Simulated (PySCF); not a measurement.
# C4H8F2OSi: what the fields show

The calculation's input:

```
{"job": {"kind": "uv", "xc": "CAM-B3LYP", "basis": "def2-SVPD", "nstates": 8, "ntriplets": 3}, "charge": 0, "multiplicity": 1}
F      1.526108    -1.559423     1.751283
C      2.116934    -0.508240     1.080044
O      1.230773     0.505442     0.855564
C      0.397035     0.364139    -0.288349
Si    -1.043279     1.640561    -0.384100
C     -1.896397    -0.049433    -0.669196
C     -0.617973    -0.793435    -0.256607
F     -0.287652    -1.805082    -1.132632
H      2.907686    -0.133624     1.740767
H      2.530563    -0.938216     0.153753
H      1.022611     0.276187    -1.185803
H     -1.001022     2.566666    -1.512134
H     -1.313419     2.273769     0.899283
H     -2.768718    -0.324296    -0.082753
H     -2.122441    -0.256727    -1.714040
H     -0.688407    -1.249343     0.733509
```

Run with:

```sh
OMP_NUM_THREADS=1 python probes_run.py task.json out
```

Geometry: GFN2-xTB.

All numbers below come from CAM-B3LYP/def2-SVPD, SCF density, gas phase (PySCF).

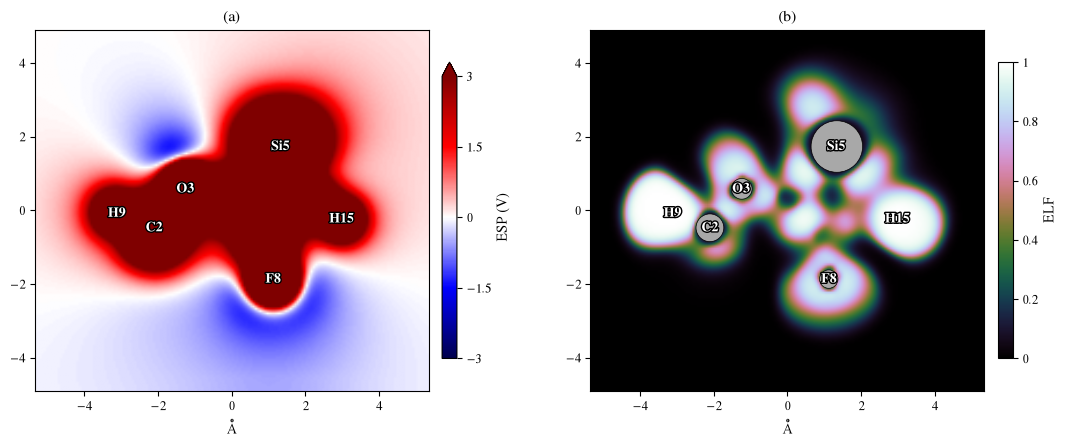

Figure 1. (a) molecular electrostatic potential; (b) electron localisation function on the plane of atoms O3, C2 and H9. Grey discs cover the atomic cores in the ELF map.

Question: Describe what can be read from this map.

Answer: The section cuts through C, O, Si, F and H sites.
C–O (1.36 Å): the ELF peaks at about 0.90 between the atoms, as expected for a polar covalent bond.
C–H (1.10 Å): the ELF climbs to about 1 towards the hydrogen, as it does in any bond to H (a covalent bond by its length).
The ELF also peaks beside F8 and O3, away from the bonds: lone-pair regions.
In this plane, outside the dense part of the molecule, the potential is most negative (−1.4 V) near O3.

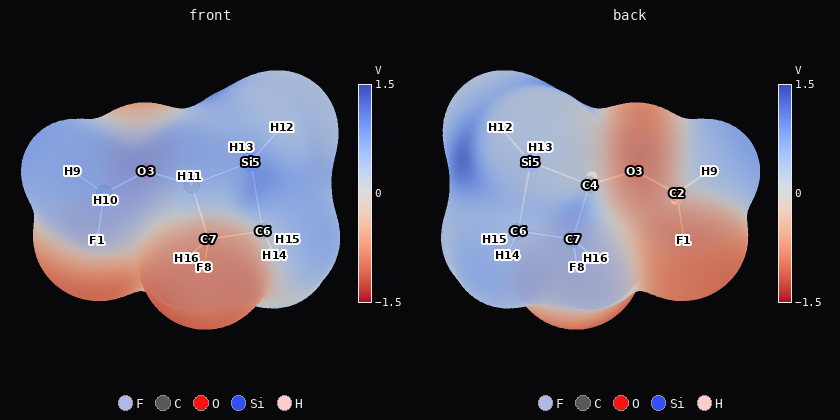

Figure 2. The molecular electrostatic potential painted on the density surface at 0.001 e/bohr³, seen from the front and from behind; the colour scale runs from red (negative) to blue (positive).

Question: Describe the electrostatic potential map.

Answer: The most negative region (about −1.0 V, or −23 kcal/mol for a unit charge) lies over F8, the most positive (about +1.1 V, or +25 kcal/mol for a unit charge) over Si5.

Question: What dipole moment does the calculation give?

Answer: Its dipole moment is 2.33 D.

Time and hardware: the TDDFT CAM-B3LYP/def2-SVPD run behind this (16 atoms in its input) took 2.2 min of wall time on one thread of Arm Neoverse N1, with a peak memory of 1.1 GiB. The host was shared with other jobs, which can slow a run.
